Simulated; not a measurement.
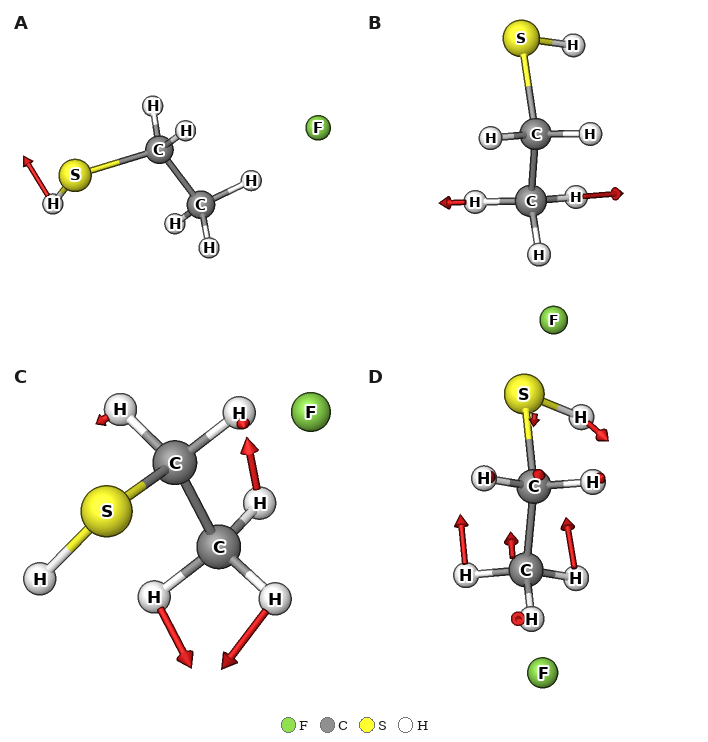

4 normal modes of one molecule or complex, as arrows. The species has charge −1 and is a spin singlet. Harmonic vibrations computed with RKS PBE0-D4/def2-TZVPD at a stationary point of the same level.

> Match the panels to the wavenumbers 180 cm⁻¹, 337 cm⁻¹, 1473 cm⁻¹, 3033 cm⁻¹.

A: 180 cm⁻¹
B: 3033 cm⁻¹, in-phase stretching of 2 C–H bonds
C: 1473 cm⁻¹, H–C–H bending
D: 337 cm⁻¹

Time and hardware: a run of the PBE0-D4/def2-TZVPD vibrational analysis behind this (10 atoms in its input) needed 2.2 min of wall time on 4 threads of Arm Neoverse V1. The host was shared with other jobs. The program was a development build.
